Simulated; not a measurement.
Input file:

```
crystal:
  periodic: [false, false, false]
  atoms:
    - {symbol: C, position_ang: [-0.302129, -0.520436, 1.388539]}
    - {symbol: N, position_ang: [-1.616140, -0.882707, -1.193907]}
    - {symbol: S, position_ang: [-1.945170, 2.024582, -0.053981]}
    - {symbol: Si, position_ang: [-0.711782, 0.262701, -0.257056]}
    - {symbol: Si, position_ang: [-2.109487, -2.502256, -0.775902]}
    - {symbol: H, position_ang: [0.242248, 0.197165, 2.020900]}
    - {symbol: H, position_ang: [0.331260, -1.413024, 1.261436]}
    - {symbol: H, position_ang: [-1.218859, -0.811384, 1.924952]}
    - {symbol: H, position_ang: [0.541776, 0.711285, -0.939997]}
    - {symbol: H, position_ang: [-0.900970, 2.878083, 0.022637]}
    - {symbol: H, position_ang: [-1.970207, -0.541597, -2.083758]}
    - {symbol: H, position_ang: [-0.940014, -3.340638, -0.368776]}
    - {symbol: H, position_ang: [-3.093211, -2.542528, 0.351738]}
    - {symbol: H, position_ang: [-2.746507, -3.099397, -1.986983]}
basis:
  gaussian:
    orbitals: def2-SVPD
hamiltonian:
  xc: {name: PBE0}
output: {forces: true, orbitals: {seedname: orbitals}}
```

Run with:

```sh
dft run input.yaml --threads 2 --pin off --max-ram 4350MiB --events-out events.jsonl --progress --plain --runs-dir runs
```

Geometry: PBE0-D3(BJ)/def2-SVP.

These are results of isolated molecule in a Gaussian basis; Kohn-Sham density functional theory, functional PBE0, not measurements.

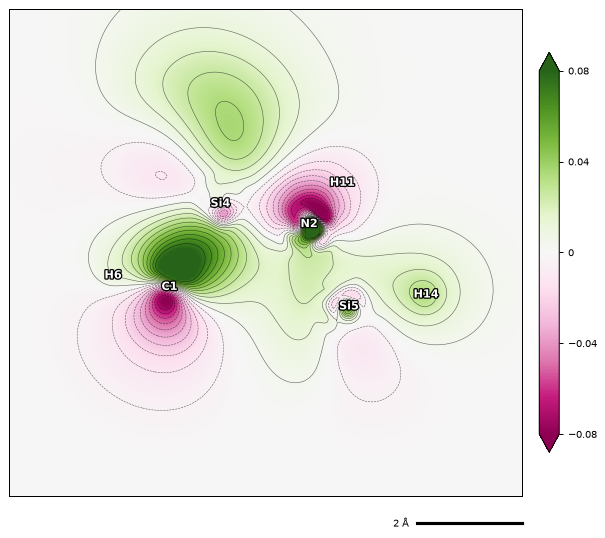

CH9NSSi2. The HOMO−1 on the plane of atoms C1, Si4 and N2 (values in Å⁻³ᐟ²; the overall sign is arbitrary).

Where does this orbital lie, and at what energy?

Answer. It lies mainly on N2 (about 35 %), S3 (about 25 %), Si5 (about 10 %) and H13 (about 5 %). Its energy is −7.71 eV.

Cost: the run behind this (14 atoms in its input) took 8.1 s on 2 threads of AMD EPYC 7R43 (Zen 3). The host was shared with other jobs. The program was a development build.
